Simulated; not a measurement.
# Layer-resolved density of states of 2H-ZrCl₂ monolayer

The density of states of 2H-ZrCl₂ monolayer, projected onto the atoms of each layer (PBE-D3(BJ), 48 × 48 k-points in the plane). Symbols along the top name the layers, the dashed line is the valence edge. The brightest or darkest 1 % of values share one colour.

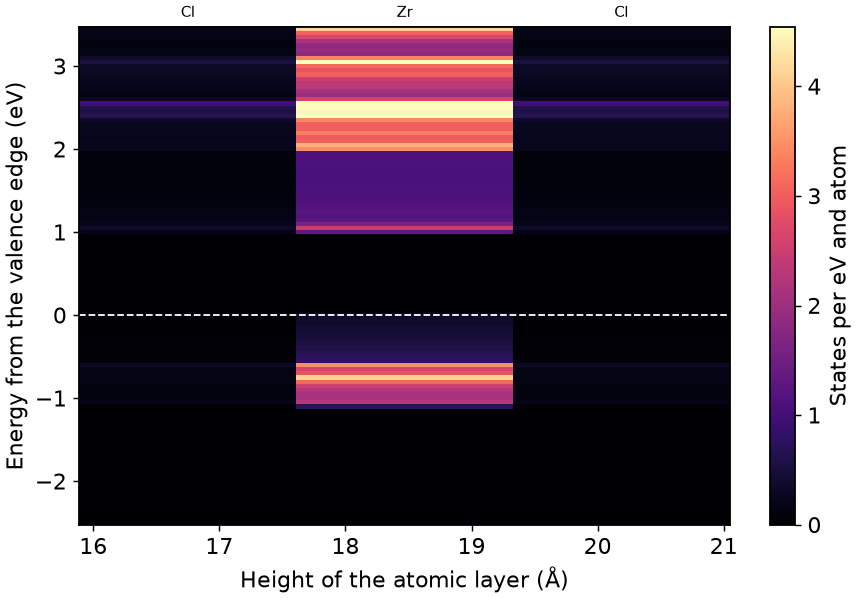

On this mesh of k-points the gap is 0.96 eV, and no layer has states in it. In the top 1 eV of the valence band the Zr layer at 18.5 Å has the most states per atom (1.40 per eV), in the lowest 1 eV of the conduction band the Zr layer at 18.5 Å (1.17). Whether such a sheet can be made isn't tested here.

Values given without a source come from calculations.

The run (SCF, bands and DOS, PBE-D3(BJ), ZrCl2, 3 atoms, k-mesh 48×48×1, cutoff 420 eV) took 53 s on 4 threads of Arm Neoverse V1, shared host.
